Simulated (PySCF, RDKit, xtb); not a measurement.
**Solving C2H4B+, step by step**

Only the formula C2H4B+ is given (charge +1). Aim: find the structure of lowest free energy at 400 K, then its properties.

Plan: many cheap relaxations first (GFN2-xTB), then density-functional screening, relaxation at PBE0-D3(BJ)/pcseg-1, vibrations and a final energy. The numbers are computed, not measured.

1 further run of the same task is left out (set aside as unsound or not needed).

## (1) Candidates

All bonding patterns within simple valence rules are listed by program: one Lewis structure each, at most two rings and one unusual centre or charged pair. O–O, O–halogen and N–halogen bonds and N–N–N chains are not drawn. That gives 12 candidates.

```csv
label,SMILES,spin
c035,B1[CH+]C1,singlet
c040,[BH+]C=C,singlet
c119,[CH+]=BC,singlet
c121,[B+]=CC,singlet
c145,BC=[CH+],singlet
c179,[B+]1CC1,singlet
c253,B=[C+]C,singlet
c523,[BH2-]1[CH+][CH+]1,singlet
c722,B[C+]=C,singlet
c777,[BH3-][C+]=[CH+],singlet
c833,C=B[CH2+],singlet
c921,[CH+]=[BH-][CH2+],singlet
```

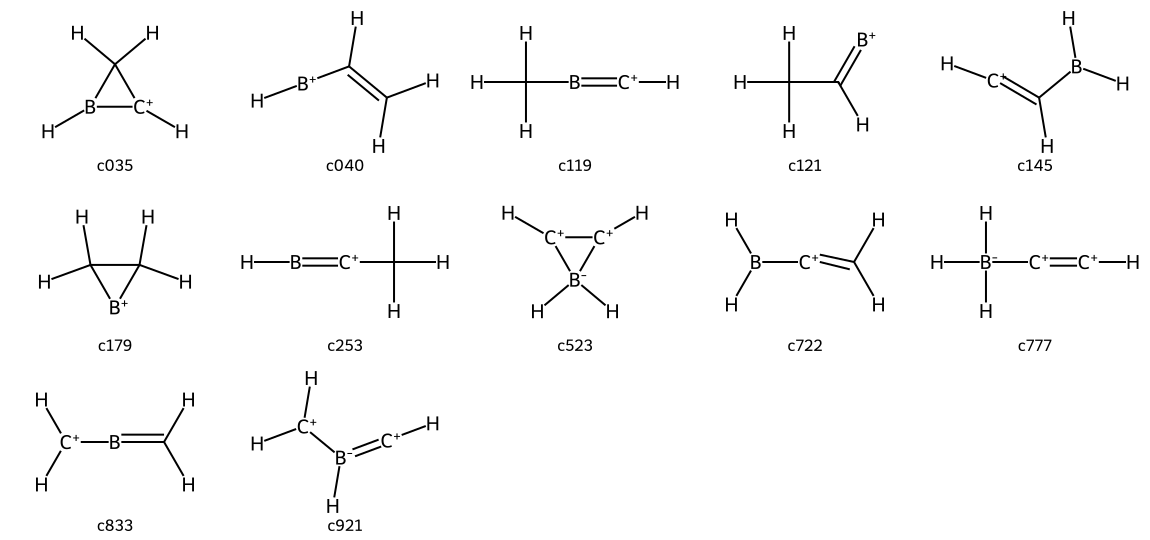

Structural formulas of the candidates.

Candidates are built by distance geometry, with a force field where one applies, in up to four conformers (letters a to d). 9 starts with atoms placed at random are added, to find patterns that the rules miss.

## (2) First filter: tight binding

All 21 starts are relaxed the same way. One of them, c944 (atoms placed at random), in full:

The input, start.xyz:

```xyz
7
c944
C      0.601540     0.565670    -1.032570
C      1.179600     0.598220     1.564890
B      0.581730     0.003000     0.483490
H     -0.511630     0.703640     1.107090
H     -0.371020    -0.531080    -0.223650
H      0.285610     0.260580    -1.864260
H      0.849360     1.872650    -0.654520
```

Started as:

```
$ xtb start.xyz --gfn 2 --opt --chrg 1
```

What it wrote, cut to the lines that bear on the results:

```text
* xtb version 6.7.1
[...]
          :  # basis functions                  16          :
[...]
          :  # electrons                        14          :
[...]
          :  Hamiltonian                  GFN2-xTB          :
[...]
          :  net charge                          1          :
          :  unpaired electrons                  0          :
[...]
   *** convergence criteria satisfied after 17 iterations ***
[...]
   *** GEOMETRY OPTIMIZATION CONVERGED AFTER 34 ITERATIONS ***
[...]
   *** convergence criteria satisfied after 3 iterations ***
[...]
         ::                     SUMMARY                     ::
         :::::::::::::::::::::::::::::::::::::::::::::::::::::
         :: total energy              -6.964120968958 Eh    ::
         :: gradient norm              0.000848515669 Eh/a0 ::
         :: HOMO-LUMO gap              1.869378773365 eV    ::
         ::.................................................::
         :: SCC energy                -7.102282774138 Eh    ::
         :: -> isotropic ES            0.123887887369 Eh    ::
         :: -> anisotropic ES         -0.020042968473 Eh    ::
         :: -> anisotropic XC          0.011706156118 Eh    ::
         :: -> dispersion             -0.001687737014 Eh    ::
         :: repulsion energy           0.138161805180 Eh    ::
         :: add. restraining           0.000000000000 Eh    ::
         :: total charge               1.000000000000 e     ::
         :::::::::::::::::::::::::::::::::::::::::::::::::::::
[...]
         7        2.0000           -0.6676832             -18.1686 (HOMO)
         8                         -0.5989848             -16.2992 (LUMO)
[...]
          | TOTAL ENERGY               -6.964120968958 Eh   |
          | GRADIENT NORM               0.000848515669 Eh/α |
          | HOMO-LUMO GAP               1.869378773365 eV   |
           -------------------------------------------------
[...]
```

## (3) Distinct minima at GFN2-xTB

21 of the 21 relaxations converged; 8 ended on a minimum already found. 13 distinct structures remain:

```csv
label,start,SMILES after,spin,energy (kcal/mol),note
c460,random and drawn,B[C+]=C,singlet,0.0,
c035a,drawn,B1[CH+]C1,singlet,1.7,
c145a,drawn,[BH2-]1[CH+][CH+]1,singlet,1.7,bonds changed
c040a,drawn and random,[BH+]C=C,singlet,2.3,
c745,random,BC=[CH+],singlet,16.3,
c833a,drawn and random,C=B[CH2+],singlet,16.9,
c511,random and drawn,[BH3-][C+]=[CH+],singlet,28.0,
c179a,drawn,[B+]1CC1,singlet,31.3,
c827,random and drawn,B=[C+]C,singlet,32.4,
c116,random,B=[C+]C,singlet,32.5,
c121a,drawn,[B+]=CC,singlet,54.9,
c119a,drawn,[CH+]=BC,singlet,55.2,
c883,random,[CH+]=BC,singlet,56.4,
```

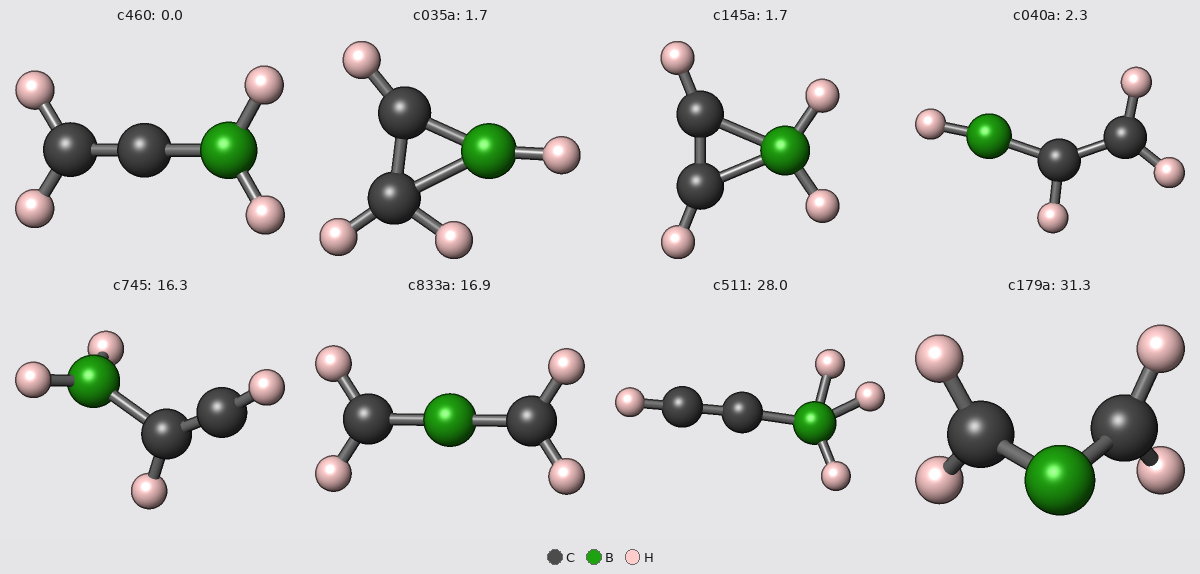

The 8 lowest minima that did not fall apart, with their GFN2-xTB energies in kcal/mol.

## (4) Single points on the low minima

A choice of the minima (the low ones first, few conformers of a pattern, up to a cap) and the lowest that fell apart get a single point at r2SCAN-D4/def2-SVP on the tight-binding geometry, and one at HF/STO-3G for comparison. The lowest singlets are also tried as triplets at the same geometry (label ending in t). The first, c460:

The input, input.py:

```python
from pyscf import gto, dft

system = gto.M(
    atom=[
    ('C', (0.098972, -0.044914, 0.633138)),
    ('C', (-0.308683, 1.107281, 0.274588)),
    ('B', (0.572036, -1.348918, 1.039951)),
    ('H', (1.479295, -1.469962, 1.766589)),
    ('H', (-1.145500, 1.275259, -0.403509)),
    ('H', (0.077153, -2.338532, 0.667402)),
    ('H', (0.135516, 2.044426, 0.612109)),
],
    basis='def2-svp',
    charge=1,
    verbose=3,
    max_memory=3720,
)

calc0 = dft.RKS(system)
calc0.xc = 'r2scan'
calc0 = calc0.density_fit(auxbasis='def2-universal-jkfit')
calc0.grids.level = 3
calc0.max_cycle = 100
calc0.conv_tol = 1e-09
calc0.disp = 'd4'
calc0.kernel()
if not calc0.converged:
    calc0 = calc0.newton().run(calc0.mo_coeff, calc0.mo_occ)

e_final = calc0.e_tot
print(f'total energy: {e_final:.8f} hartree')
```

Started as:

```
$ OMP_NUM_THREADS=2 python input.py
```

What it wrote:

```text
converged SCF energy = -102.907977929288
total energy: -102.90797793 hartree
```

Wall time 11 s (2 threads of Intel Xeon at 2.50GHz (Skylake/Cascade Lake), shared host); peak memory 0.31 GiB.

Relative energies in kcal/mol, each column from its lowest structure that stays in one piece:

```csv
label,SMILES,spin,GFN2-xTB,HF/STO-3G,r2SCAN-D4/def2-SVP
c035a,B1[CH+]C1,singlet,1.7,19.3,0.0
c040a,[BH+]C=C,singlet,2.3,0.0,2.2
c833a,C=B[CH2+],singlet,16.9,17.9,13.0
c145a,[BH2-]1[CH+][CH+]1,singlet,1.7,32.1,13.8
c460,B[C+]=C,singlet,0.0,14.6,20.4
c833at,C=B[CH2+],triplet,–,–,31.6
c179a,[B+]1CC1,singlet,31.3,40.7,33.0
c745,BC=[CH+],singlet,16.3,33.2,40.9
c511,[BH3-][C+]=[CH+],singlet,28.0,99.0,55.1
c116,B=[C+]C,singlet,32.5,55.6,61.6
c827,B=[C+]C,singlet,32.4,56.2,62.7
c040at,[BH+]C=C,triplet,–,–,68.7
c035at,B1[CH+]C1,triplet,–,–,118.5
```

(Continued in part 2 of 4.)
